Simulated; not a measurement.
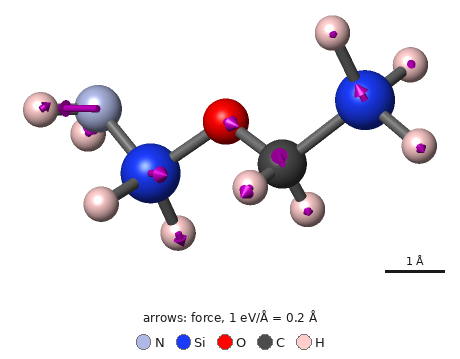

Starting geometry of CH$_{9}$NOSi$_{2}$ with the computed forces as purple arrows. A ball-and-stick model, seen at a tilt.

The run was meant to prepare an end point of a later path (inversion) calculation, from a guessed geometry; whether the relaxed structure still is that end point isn't judged here.

Method: RKS r2SCAN-D4/6-31G*. Set-up: no spin polarisation; force threshold 0.015 eV/Å; at most 40 steps.

What follows when this structure is relaxed?

It isn't relaxed: the largest force vector, on the N atom, is 4.90 eV/Å. The final displacements follow the starting forces only in part (cosine between the two patterns 0.36). The atom that moves furthest after the best rigid fit is an H atom (0.57 Å). By element the largest moves are H 0.57 Å, N 0.31 Å, O 0.15 Å, Si 0.14 Å, C 0.11 Å. Near-neighbour distances that change, for instance: C–O 1.511 → 1.436 Å, H–N 1.079 → 1.013 Å, N–Si 1.651 → 1.714 Å, H–Si 1.430 → 1.491 Å. Among the angles between lasting bonds that change: Si–N–H 106.8° → 119.8°, Si–N–H 107.8° → 119.7°, H–N–H 100.2° → 110.6°. The energy falls by 76.1 kJ/mol in 10 accepted moves (12 points after the start). The largest force component goes from 3.2 to 0.0081 eV/Å. The line search rejected the trial steps at points 3, 11 of the run, counted from 0. The run took 22 s on 2 threads of AMD EPYC 9R45 96-Core Processor (Zen 5) (shared host), peak memory 0.2 GiB.
